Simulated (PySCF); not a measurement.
**ReO3Cl (ReClO₃): electronic structure in real space**

For ReO3Cl (ReClO₃), the scripts below compute its lowest excited states and localise its valence orbitals.

Method: levels as typed in each script, gas phase, geometry from GFN2-xTB; program: PySCF 2.14.0.

### Step 1. Where the work starts

5 atoms, charge 0, spin multiplicity 1.

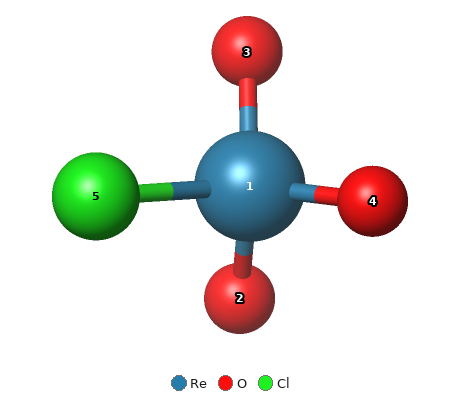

The structure; rhenium blue, oxygen red, chlorine green; atoms are numbered from 1 in the order of the file.

Geometry (Å):

```
atom    x (Å)    y (Å)    z (Å)
 Re1  -0.2065   0.0000  -0.0001
  O2  -0.7103   1.2546  -0.9682
  O3  -0.7073  -1.4671  -0.6026
  O4  -0.7123   0.2106   1.5699
 Cl5   1.9132   0.0009   0.0010
```

### Step 2. Excited states (HF/def2-svp)

Input file input.py:

```python
import numpy as np
from pyscf import gto, scf, dft, tdscf
from pyscf.scf import atom_ks, atom_hf
from scipy.linalg import block_diag

def solve(mol, dm0=None, hcore=None):
    mf = scf.UHF(mol) if mol.spin else scf.RHF(mol)
    mf = mf.density_fit(auxbasis='def2-universal-jkfit')
    mf.conv_tol, mf.max_cycle = 1e-8, 80
    if hcore is not None:
        mf.get_hcore = lambda *args: hcore
    mf.kernel(dm0)
    if not mf.converged:
        mf = mf.newton().run(mf.mo_coeff, mf.mo_occ, max_cycle=30)
    assert mf.converged, 'SCF not converged'
    return mf

mol = gto.M(atom='''
Re    -0.20647     0.00001    -0.00013
O     -0.71030     1.25462    -0.96816
O     -0.70727    -1.46710    -0.60262
O     -0.71231     0.21057     1.56987
Cl     1.91318     0.00087     0.00101
''', basis='def2-svp', ecp={'Re': 'def2-svp'}, charge=0, spin=0, verbose=4)
mf = solve(mol)
td = mf.TDA()
td.nstates, td.singlet, td.conv_tol = 6, True, 1e-5
td.kernel()
td.analyze()
x, y = np.array([p[0] for p in td.xy]), np.array([p[1] + 0 * p[0] for p in td.xy])
f, mu = td.oscillator_strength(), td.transition_dipole()
nto = [td.get_nto(state=i + 1, verbose=4) for i in range(len(td.e))]
# spherically averaged free atoms, for the promolecule
atm = scf.atom_hf.get_atm_nrhf(mol)
pro = block_diag(*[(atm[a[0]][2] * atm[a[0]][3]) @ atm[a[0]][2].T for a in mol._atom])
np.savez('result.npz', e=td.e, f=f, ok=td.converged, w=[n[0] for n in nto], nto=[n[1] for n in nto], x=x, y=y, c=mf.mo_coeff, occ=mf.mo_occ, eps=mf.mo_energy, pro=pro, mu=mu)
```

Command:

```bash
$ OMP_NUM_THREADS=1 python input.py
```

Output:

```text
[ENV] PYSCF_TMPDIR <dir>
[ENV] PYSCF_MAX_MEMORY 1375
[INPUT] verbose = 4
[INPUT] num. atoms = 5
[INPUT] num. electrons = 56
[INPUT] charge = 0
[INPUT] spin (= nelec alpha-beta = 2S) = 0
[INPUT] symmetry False subgroup None
[INPUT] Mole.unit = angstrom
[INPUT] Symbol           X                Y                Z      unit          X                Y                Z       unit  Magmom
[INPUT]  1 Re    -0.206470000000   0.000010000000  -0.000130000000 AA   -0.390171752939   0.000018897261  -0.000245664396 Bohr   0.0
[INPUT]  2 O     -0.710300000000   1.254620000000  -0.968160000000 AA   -1.342272466279   2.370888190402  -1.829557244759 Bohr   0.0
[INPUT]  3 O     -0.707270000000  -1.467100000000  -0.602620000000 AA   -1.336546596121  -2.772417197349  -1.138786757185 Bohr   0.0
[INPUT]  4 O     -0.712310000000   0.210570000000   1.569870000000 AA   -1.346070815789   0.397919630050   2.966624351171 Bohr   0.0
[INPUT]  5 Cl     1.913180000000   0.000870000000   0.001010000000 AA    3.615386226995   0.001644061728   0.001908623386 Bohr   0.0

nuclear repulsion = 285.677577726382
number of shells = 38
number of NR pGTOs = 165
number of NR cGTOs = 92
basis = def2-svp
ecp = {'Re': 'def2-svp'}

******** <class 'pyscf.df.df_jk.DFRHF'> ********
method = DFRHF
initial guess = minao
damping factor = 0
level_shift factor = 0
DIIS = <class 'pyscf.scf.diis.CDIIS'>
diis_start_cycle = 1
diis_space = 8
diis_damp = 0
SCF conv_tol = 1e-08
SCF conv_tol_grad = None
SCF max_cycles = 80
direct_scf = False
Set gradient conv threshold to 0.0001
Initial guess from minao.
******** <class 'pyscf.df.df.DF'> ********
auxbasis = def2-universal-jkfit
init E= -748.393712031366
  HOMO = -0.671395071175942  LUMO = -0.305401409751992  gap/eV = 9.95919
cycle= 1 E= -760.940310438363  delta_E= -12.5  |g|= 1.43  |ddm|= 8.14
  HOMO = -0.430212700141501  LUMO = -0.0802971377587183  gap/eV = 9.52169
cycle= 2 E= -760.638429052332  delta_E= 0.302  |g|= 1.86  |ddm|= 2.44
  HOMO = -0.501609386502251  LUMO = 0.0289531696391641  gap/eV = 14.43734
cycle= 3 E= -761.267139733648  delta_E= -0.629  |g|= 0.179  |ddm|= 1.44
  HOMO = -0.520825977520699  LUMO = 0.00242255460766256  gap/eV = 14.23832
cycle= 4 E= -761.273175079236  delta_E= -0.00604  |g|= 0.0334  |ddm|= 0.221
  HOMO = -0.515982743933852  LUMO = 0.0121325704471457  gap/eV = 14.37075
cycle= 5 E= -761.273612727174  delta_E= -0.000438  |g|= 0.0136  |ddm|= 0.0456
  HOMO = -0.516359648674515  LUMO = 0.0106904929761001  gap/eV = 14.34176
cycle= 6 E= -761.273749697575  delta_E= -0.000137  |g|= 0.00612  |ddm|= 0.031
  HOMO = -0.516486315073931  LUMO = 0.0109723805938641  gap/eV = 14.35288
cycle= 7 E= -761.27379211221  delta_E= -4.24e-05  |g|= 0.00357  |ddm|= 0.0156
  HOMO = -0.516118347054804  LUMO = 0.0111937048971496  gap/eV = 14.34889
cycle= 8 E= -761.273808422968  delta_E= -1.63e-05  |g|= 0.00137  |ddm|= 0.0132
  HOMO = -0.516052950950553  LUMO = 0.0112268291876256  gap/eV = 14.34801
cycle= 9 E= -761.273809851578  delta_E= -1.43e-06  |g|= 0.000845  |ddm|= 0.00324
  HOMO = -0.515985642917415  LUMO = 0.0112324762529231  gap/eV = 14.34634
cycle= 10 E= -761.273810359462  delta_E= -5.08e-07  |g|= 0.000306  |ddm|= 0.00194
  HOMO = -0.515979861127596  LUMO = 0.0111963682640328  gap/eV = 14.34520
cycle= 11 E= -761.273810473471  delta_E= -1.14e-07  |g|= 0.000134  |ddm|= 0.000943
  HOMO = -0.515955271073874  LUMO = 0.0111975246901057  gap/eV = 14.34456
cycle= 12 E= -761.273810497712  delta_E= -2.42e-08  |g|= 4.81e-05  |ddm|= 0.000485
  HOMO = -0.515953140834575  LUMO = 0.0111967194635851  gap/eV = 14.34448
cycle= 13 E= -761.273810501009  delta_E= -3.3e-09  |g|= 1.63e-05  |ddm|= 0.000185
  HOMO = -0.515951163213745  LUMO = 0.0111996819416205  gap/eV = 14.34451
Extra cycle  E= -761.273810501218  delta_E= -2.08e-10  |g|= 9.81e-06  |ddm|= 2.68e-05
converged SCF energy = -761.273810501218

******** <class 'pyscf.tdscf.rhf.TDA'> for <class 'pyscf.df.df_jk.DFRHF'> ********
nstates = 6 singlet
deg_eia_thresh = 1.000e-03
wfnsym = None
conv_tol = 1e-05
eigh lindep = 1e-12
eigh level_shift = 0
eigh max_cycle = 100

Excitation energies (eV)
[5.57338671 5.57551903 5.97227412 6.04086897 6.43470144 6.43620234]

** Singlet excitation energies and oscillator strengths **
Excited State   1:      5.57339 eV    222.46 nm  f=0.0002
      23 -> 29       -0.20261
      24 -> 30       -0.20239
      25 -> 29       -0.44707
      25 -> 30       -0.21362
      27 -> 30        0.25761
      28 -> 29        0.25807
Excited State   2:      5.57552 eV    222.37 nm  f=0.0002
      23 -> 30       -0.20219
      24 -> 29        0.20425
      25 -> 29       -0.21347
      25 -> 30        0.44667
      27 -> 29       -0.25864
      28 -> 30        0.25631
Excited State   3:      5.97227 eV    207.60 nm  f=0.0184
      23 -> 29        0.14212
      23 -> 30        0.27599
      24 -> 29        0.27536
      24 -> 30       -0.14257
      27 -> 29       -0.28162
      27 -> 30        0.24414
      28 -> 29       -0.24370
      28 -> 30       -0.28222
Excited State   4:      6.04087 eV    205.24 nm  f=0.0000
      23 -> 29       -0.25269
      23 -> 30        0.13119
      24 -> 29        0.12916
      24 -> 30        0.25152
      25 -> 31        0.24983
      27 -> 29       -0.22768
      27 -> 30       -0.26366
      28 -> 29        0.26502
      28 -> 30       -0.22974
Excited State   5:      6.43470 eV    192.68 nm  f=0.0011
      22 -> 29       -0.13046
      23 -> 30       -0.15807
      24 -> 29        0.15838
      25 -> 30       -0.21569
      26 -> 29        0.50566
      26 -> 30        0.18790
Excited State   6:      6.43620 eV    192.64 nm  f=0.0011
      22 -> 30       -0.13049
      23 -> 29       -0.15833
      24 -> 30       -0.15873
      25 -> 29        0.21569
      26 -> 29       -0.18749
      26 -> 30        0.50550

** Transition electric dipole moments (AU) **
state          X           Y           Z        Dip. S.      Osc.
  1        -0.0008     -0.0306      0.0246      0.0015      0.0002
  2         0.0004     -0.0252     -0.0306      0.0016      0.0002
  3         0.3551      0.0011      0.0005      0.1261      0.0184
  4         0.0000     -0.0003      0.0006      0.0000      0.0000
  5        -0.0004      0.0458      0.0683      0.0068      0.0011
  6         0.0006      0.0677     -0.0458      0.0067      0.0011

WARN: ECP detected. Skipping calculation of transition velocity and magnetic dipole moments, which have not yet been implemented.

State 1: 5.57339 eV  NTO largest component 0.7231581013689473
    occ-NTO: 0.827085 (MO #25) + -0.380375 (MO #28)
    vir-NTO: 0.897812 (MO #29) + 0.431407 (MO #30)
State 2: 5.57552 eV  NTO largest component 0.7276221299100204
    occ-NTO: 0.818996 (MO #25) + 0.384086 (MO #28)
    vir-NTO: -0.428315 (MO #29) + 0.892960 (MO #30)
State 3: 5.97227 eV  NTO largest component 0.48496780134810813
    occ-NTO: -0.565688 (MO #23) + -0.493383 (MO #27) + 0.579576 (MO #28)
    vir-NTO: 0.995742 (MO #30)
State 4: 6.04087 eV  NTO largest component 0.43011447092035565
    occ-NTO: -0.586728 (MO #23) + 0.760322 (MO #28)
    vir-NTO: -0.680258 (MO #29) + 0.720007 (MO #30)
State 5: 6.4347 eV  NTO largest component 0.720441012755835
    occ-NTO: 0.904712 (MO #26)
    vir-NTO: 0.930146 (MO #29) + 0.342774 (MO #30)
State 6: 6.4362 eV  NTO largest component 0.7261147462556188
    occ-NTO: 0.896673 (MO #26)
    vir-NTO: -0.345143 (MO #29) + 0.924570 (MO #30)
Spherically averaged atomic HF for {'Re', 'O', 'Cl'}

******** <class 'pyscf.scf.atom_hf.AtomSphAverageRHF'> ********
method = AtomSphAverageRHF
initial guess = minao
damping factor = 0
level_shift factor = 0
DIIS = <class 'pyscf.scf.diis.CDIIS'>
diis_start_cycle = 1
diis_space = 8
diis_damp = 0
SCF conv_tol = 1e-09
SCF conv_tol_grad = None
SCF max_cycles = 50
direct_scf = True
direct_scf_tol = 1e-13
atom = Re
Set gradient conv threshold to 3.16228e-05
init E= -64.8917332993906
cycle= 1 E= -76.7125616583151  delta_E= -11.8  |g|=    0  |ddm|= 7.75
cycle= 2 E= -76.7372831159162  delta_E= -0.0247  |g|=    0  |ddm|= 1.01
cycle= 3 E= -76.7983679450061  delta_E= -0.0611  |g|=    0  |ddm|= 0.529
cycle= 4 E= -76.7994190553102  delta_E= -0.00105  |g|=    0  |ddm|= 0.0648
cycle= 5 E= -76.7994258944022  delta_E= -6.84e-06  |g|=    0  |ddm|= 0.00623
cycle= 6 E= -76.7994258952816  delta_E= -8.79e-10  |g|=    0  |ddm|= 0.000246
Extra cycle  E= -76.7994258953624  delta_E= -8.08e-11  |g|=    0  |ddm|= 5.48e-05
Atomic HF for atom  Re  converged. SCF energy = -76.7994258953624

******** <class 'pyscf.scf.atom_hf.AtomSphAverageRHF'> ********
method = AtomSphAverageRHF
initial guess = minao
damping factor = 0
level_shift factor = 0
DIIS = <class 'pyscf.scf.diis.CDIIS'>
diis_start_cycle = 1
diis_space = 8
diis_damp = 0
SCF conv_tol = 1e-09
SCF conv_tol_grad = None
SCF max_cycles = 50
direct_scf = True
direct_scf_tol = 1e-13
atom = O
Set gradient conv threshold to 3.16228e-05
init E= -74.1788039093236
cycle= 1 E= -74.1948875786556  delta_E= -0.0161  |g|=    0  |ddm|= 0.106
cycle= 2 E= -74.1952027336708  delta_E= -0.000315  |g|=    0  |ddm|= 0.0459
cycle= 3 E= -74.1952618091125  delta_E= -5.91e-05  |g|=    0  |ddm|= 0.0112
cycle= 4 E= -74.1952623833981  delta_E= -5.74e-07  |g|=    0  |ddm|= 0.00215
cycle= 5 E= -74.1952623834021  delta_E= -3.98e-12  |g|=    0  |ddm|= 2.69e-06
Extra cycle  E= -74.1952623834021  delta_E=    0  |g|=    0  |ddm|= 5.97e-08
Atomic HF for atom  O  converged. SCF energy = -74.1952623834021

******** <class 'pyscf.scf.atom_hf.AtomSphAverageRHF'> ********
method = AtomSphAverageRHF
initial guess = minao
damping factor = 0
level_shift factor = 0
DIIS = <class 'pyscf.scf.diis.CDIIS'>
diis_start_cycle = 1
diis_space = 8
diis_damp = 0
SCF conv_tol = 1e-09
SCF conv_tol_grad = None
SCF max_cycles = 50
direct_scf = True
direct_scf_tol = 1e-13
atom = Cl
Set gradient conv threshold to 3.16228e-05
init E= -459.076232193589
cycle= 1 E= -459.117036390558  delta_E= -0.0408  |g|=    0  |ddm|= 0.0448
cycle= 2 E= -459.117046106835  delta_E= -9.72e-06  |g|=    0  |ddm|= 0.0126
cycle= 3 E= -459.11704652559  delta_E= -4.19e-07  |g|=    0  |ddm|= 0.00136
cycle= 4 E= -459.117046534463  delta_E= -8.87e-09  |g|=    0  |ddm|= 0.000457
cycle= 5 E= -459.117046534584  delta_E= -1.21e-10  |g|=    0  |ddm|= 5.89e-05
Extra cycle  E= -459.117046534584  delta_E= 3.41e-13  |g|=    0  |ddm|= 2.11e-07
Atomic HF for atom  Cl  converged. SCF energy = -459.117046534584
```

Run time: 40 s. Hardware: 1 thread of Arm Neoverse V1, shared host; peak memory 0.18 GiB.

The free atoms at the end serve only for the promolecule density; their printed energies are not used.

### Step 3. Post-processing

CIS singlet states:

```
state  energy (eV)      f  leading pair's weight
   S1         5.57  0.000                   0.72
   S2         5.58  0.000                   0.73
   S3         5.97  0.018                   0.48
   S4         6.04  0.000                   0.43
   S5         6.43  0.001                   0.72
   S6         6.44  0.001                   0.73
```

(Part 1 of 2 ends here.)
